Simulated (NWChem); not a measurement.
Run report: CH$_{5}$BGeO, energy and gradient calculation (part 1 of 2)

- system: CH$_{5}$BGeO, SMILES [BH2][GeH2][CH]=O
- method: HF/def2-SVP, RHF (NWChem 7.3.0)

The geometry comes from this level: PBE0-D4/def2-TZVP.

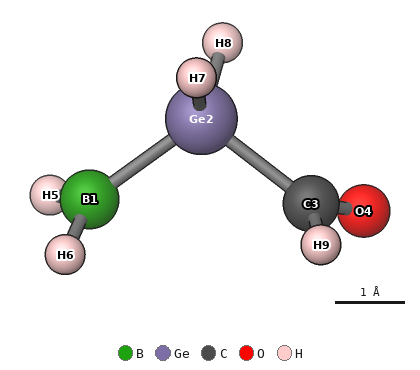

Fig. 1: The input geometry (ball-and-stick view, seen at a tilt; atoms are numbered from 1 in the order of the input). Sticks mark near contacts.

Input file:
```
start sp
memory total 2200 mb
charge 0
geometry noautosym nocenter noautoz
  load format xyz sp.xyz
end
basis spherical bse
  * library def2-SVP
end
scf
  thresh 1e-08
  maxiter 80
  print medium
end
task scf gradient
```

File sp.xyz:
```
9

B     -0.961500     1.346800    -0.431300
Ge     0.739100     0.233600    -0.157300
C      0.136900    -1.567100     0.540000
O      0.054500    -2.542700    -0.147600
H     -1.354200     1.631800    -1.521100
H     -1.605300     1.676900     0.519000
H      1.619500     0.818700     0.965600
H      1.590500    -0.027500    -1.406800
H     -0.130800    -1.616800     1.622200
```

Run on 1 thread of Intel Xeon (Granite Rapids), 16 GiB of memory available, shared host.

Launch command:
```bash
nwchem sp.nw > sp.out
```

Log:
```
Northwest Computational Chemistry Package (NWChem) 7.3.0
             --------------------------------------------------------

           Job information
           ---------------

    nwchem branch   = 7.3.0
    use scalapack   = T
    input           = sp.nw
    prefix          = sp.
    data base       = ./sp.db
    status          = startup
    nproc           =        1

           Memory information
           ------------------

    heap     =     72089596 doubles =      550.0 Mbytes
    stack    =     72089601 doubles =      550.0 Mbytes
    global   =    144179200 doubles =     1100.0 Mbytes (distinct from heap & stack)
    total    =    288358397 doubles =     2200.0 Mbytes
    verify   = yes
    hardfail = no

           Directory information
           ---------------------

  0 permanent = .
  0 scratch   = .

                                NWChem Input Module
                                -------------------

 Scaling coordinates for geometry "geometry" by  1.889725989
 (inverse scale =  0.529177249)

                             Geometry "geometry" -> ""
                             -------------------------

 Output coordinates in angstroms (scale by  1.889725989 to convert to a.u.)

  No.       Tag          Charge          X              Y              Z
 ---- ---------------- ---------- -------------- -------------- --------------
    1 B                    5.0000    -0.96150000     1.34680000    -0.43130000
    2 Ge                  32.0000     0.73910000     0.23360000    -0.15730000
    3 C                    6.0000     0.13690000    -1.56710000     0.54000000
    4 O                    8.0000     0.05450000    -2.54270000    -0.14760000
    5 H                    1.0000    -1.35420000     1.63180000    -1.52110000
    6 H                    1.0000    -1.60530000     1.67690000     0.51900000
    7 H                    1.0000     1.61950000     0.81870000     0.96560000
    8 H                    1.0000     1.59050000    -0.02750000    -1.40680000
    9 H                    1.0000    -0.13080000    -1.61680000     1.62220000

      Atomic Mass
      -----------

      B                 11.009310
      Ge                73.921900
      C                 12.000000
      O                 15.994910
      H                  1.007825

 Effective nuclear repulsion energy (a.u.)     231.9703040135

            Nuclear Dipole moment (a.u.)
            ----------------------------
        X                 Y               Z
 ---------------- ---------------- ----------------
    38.2117712699   -24.6645146303    -9.3579230954

            XYZ format geometry
            -------------------
     9
 geometry
 B                    -0.96150000     1.34680000    -0.43130000
 Ge                    0.73910000     0.23360000    -0.15730000
 C                     0.13690000    -1.56710000     0.54000000
 O                     0.05450000    -2.54270000    -0.14760000
 H                    -1.35420000     1.63180000    -1.52110000
 H                    -1.60530000     1.67690000     0.51900000
 H                     1.61950000     0.81870000     0.96560000
 H                     1.59050000    -0.02750000    -1.40680000
 H                    -0.13080000    -1.61680000     1.62220000

 ==============================================================================
                                internuclear distances
 ------------------------------------------------------------------------------
       center one      |      center two      | atomic units |  angstroms
 ------------------------------------------------------------------------------
    2 Ge               |   1 B                |     3.87570  |     2.05093
    3 C                |   2 Ge               |     3.82238  |     2.02272
    4 O                |   3 C                |     2.26087  |     1.19640
    5 H                |   1 B                |     2.25433  |     1.19294
    6 H                |   1 B                |     2.25703  |     1.19437
    7 H                |   2 Ge               |     2.91432  |     1.54219
    8 H                |   2 Ge               |     2.89955  |     1.53437
    9 H                |   3 C                |     2.10879  |     1.11593
 ------------------------------------------------------------------------------
                         number of included internuclear distances:          8
 ==============================================================================

 ==============================================================================
                                 internuclear angles
 ------------------------------------------------------------------------------
        center 1       |       center 2       |       center 3       |  degrees
 ------------------------------------------------------------------------------
    2 Ge               |   1 B                |   5 H                |   121.65
    2 Ge               |   1 B                |   6 H                |   119.38
    5 H                |   1 B                |   6 H                |   118.91
    1 B                |   2 Ge               |   3 C                |   106.40
    1 B                |   2 Ge               |   7 H                |   111.39
    1 B                |   2 Ge               |   8 H                |   116.34
    3 C                |   2 Ge               |   7 H                |   104.87
    3 C                |   2 Ge               |   8 H                |   107.12
    7 H                |   2 Ge               |   8 H                |   109.92
    2 Ge               |   3 C                |   4 O                |   123.25
    2 Ge               |   3 C                |   9 H                |   116.45
    4 O                |   3 C                |   9 H                |   120.30
 ------------------------------------------------------------------------------
                            number of included internuclear angles:         12
 ==============================================================================

 Summary of "ao basis" -> "" (spherical)
 ------------------------------------------------------------------------------
       Tag                 Description            Shells   Functions and Types
 ---------------- ------------------------------  ------  ---------------------
 *                          def2-SVP                  on all atoms

                      Basis "ao basis" -> "ao basis" (spherical)
                      -----
  [basis functions not shown]

 Summary of "ao basis" -> "ao basis" (spherical)
 ------------------------------------------------------------------------------
       Tag                 Description            Shells   Functions and Types
 ---------------- ------------------------------  ------  ---------------------
 B                          def2-SVP                 6       14   3s2p1d
 Ge                         def2-SVP                12       32   5s4p3d
 C                          def2-SVP                 6       14   3s2p1d
 O                          def2-SVP                 6       14   3s2p1d
 H                          def2-SVP                 3        5   2s1p

                                 NWChem SCF Module
                                 -----------------

  ao basis        = "ao basis"
  functions       =    99
  atoms           =     9
  closed shells   =    28
  open shells     =     0
  charge          =   0.00
  wavefunction    = RHF
  input vectors   = atomic
  output vectors  = ./sp.movecs
  use symmetry    = F
  symmetry adapt  = F

 Summary of "ao basis" -> "ao basis" (spherical)
 ------------------------------------------------------------------------------
       Tag                 Description            Shells   Functions and Types
 ---------------- ------------------------------  ------  ---------------------
 B                          def2-SVP                 6       14   3s2p1d
 Ge                         def2-SVP                12       32   5s4p3d
 C                          def2-SVP                 6       14   3s2p1d
 O                          def2-SVP                 6       14   3s2p1d
 H                          def2-SVP                 3        5   2s1p

 Forming initial guess at       0.0s

      Superposition of Atomic Density Guess
      -------------------------------------

 Sum of atomic energies:       -2214.35984448

      Non-variational initial energy
      ------------------------------

 Total energy =   -2215.811382
 1-e energy   =   -3544.692885
 2-e energy   =    1096.911199
 HOMO         =      -0.258502
 LUMO         =      -0.079622

 Starting SCF solution at       0.4s

 ----------------------------------------------
         Quadratically convergent ROHF

 Convergence threshold     :          1.000E-08
 Maximum no. of iterations :           80
 Final Fock-matrix accuracy:          1.000E-10
 ----------------------------------------------

              iter       energy          gnorm     gmax       time
             ----- ------------------- --------- --------- --------
                 1    -2215.1503056407  1.16D+00  3.59D-01      1.2
                 2    -2215.2355328013  3.80D-01  8.67D-02      2.7
                 3    -2215.2534033424  1.61D-02  6.04D-03      5.2
                 4    -2215.2534496742  2.15D-04  4.41D-05      8.4
                 5    -2215.2534496805  1.51D-08  5.53D-09     15.6
                 6    -2215.2534496805  5.09D-10  2.03D-10     18.5

       Final RHF  results
       ------------------

         Total SCF energy =  -2215.253449680493
      One-electron energy =  -3547.278190202876
      Two-electron energy =   1100.054436508909
 Nuclear repulsion energy =    231.970304013473

        Time for solution =     18.1s

             Final eigenvalues
             -----------------

              1
    1 -405.1962
    2  -52.1251
    3  -46.2263
    4  -46.2260
    5  -46.2257
    6  -20.5653
    7  -11.3319
    8   -7.6437
    9   -7.1816
   10   -5.1601
   11   -5.1593
   12   -5.1585
   13   -1.6343
   14   -1.6333
   15   -1.6311
   16   -1.6296
   17   -1.6292
   18   -1.3888
   19   -0.8380
   20   -0.7475
   21   -0.6758
   22   -0.6536
   23   -0.5817
   24   -0.5389
   25   -0.5276
   26   -0.4693
   27   -0.4319
   28   -0.3744
   29    0.0301
   30    0.1234
   31    0.1654
   32    0.1874
   33    0.2163
   34    0.2204
   35    0.2515
   36    0.2624
   37    0.3076
   38    0.3111

                       ROHF Final Molecular Orbital Analysis
                       -------------------------------------

 Vector   18  Occ=2.000000D+00  E=-1.388778D+00
              MO Center=  7.7D-02, -2.3D+00,  4.6D-02, r^2= 4.9D-01
   Bfn.  Coefficient  Atom+Function         Bfn.  Coefficient  Atom+Function
  ----- ------------  ---------------      ----- ------------  ---------------
    62      0.514186  4 O  s                 63      0.288808  4 O  s
    48      0.272474  3 C  s                 61      0.260637  4 O  s
    51     -0.156571  3 C  py

 Vector   19  Occ=2.000000D+00  E=-8.379707D-01
              MO Center=  1.9D-01, -1.2D+00,  4.8D-01, r^2= 2.3D+00
   Bfn.  Coefficient  Atom+Function         Bfn.  Coefficient  Atom+Function
  ----- ------------  ---------------      ----- ------------  ---------------
    48      0.390780  3 C  s                 18      0.327481  2 Ge s
    62     -0.224052  4 O  s                 17     -0.217559  2 Ge s
    95      0.218568  9 H  s                 63     -0.199331  4 O  s
    47     -0.185354  3 C  s                 49      0.178680  3 C  s

 Vector   20  Occ=2.000000D+00  E=-7.474532D-01
              MO Center= -3.4D-02, -1.1D-01, -2.5D-02, r^2= 4.2D+00
   Bfn.  Coefficient  Atom+Function         Bfn.  Coefficient  Atom+Function
  ----- ------------  ---------------      ----- ------------  ---------------
    18      0.390852  2 Ge s                  2      0.287908  1 B  s
    17     -0.261261  2 Ge s                 95     -0.181560  9 H  s
    48     -0.176457  3 C  s                 66     -0.176363  4 O  pz

 Vector   21  Occ=2.000000D+00  E=-6.758106D-01
              MO Center= -4.8D-01,  4.5D-02, -1.3D-01, r^2= 5.0D+00
   Bfn.  Coefficient  Atom+Function         Bfn.  Coefficient  Atom+Function
  ----- ------------  ---------------      ----- ------------  ---------------
     2      0.322612  1 B  s                 18     -0.207052  2 Ge s
    52      0.203771  3 C  pz                80      0.193128  6 H  s
    75      0.188635  5 H  s                 65     -0.180765  4 O  py
     1      0.160015  1 B  s

 Vector   22  Occ=2.000000D+00  E=-6.536446D-01
              MO Center= -1.3D-02, -1.8D+00,  3.3D-02, r^2= 3.4D+00
   Bfn.  Coefficient  Atom+Function         Bfn.  Coefficient  Atom+Function
  ----- ------------  ---------------      ----- ------------  ---------------
    65      0.424171  4 O  py                52     -0.272830  3 C  pz
    63     -0.246498  4 O  s                 68      0.240560  4 O  py
    51     -0.182328  3 C  py                62     -0.177331  4 O  s
    95     -0.152651  9 H  s                 18     -0.150743  2 Ge s
```

Time and hardware: the NWChem run behind this (9 atoms in its input) took 25 s on one thread of Intel Xeon 6975P-C (Granite Rapids). The machine was shared with other jobs, which can slow a run.
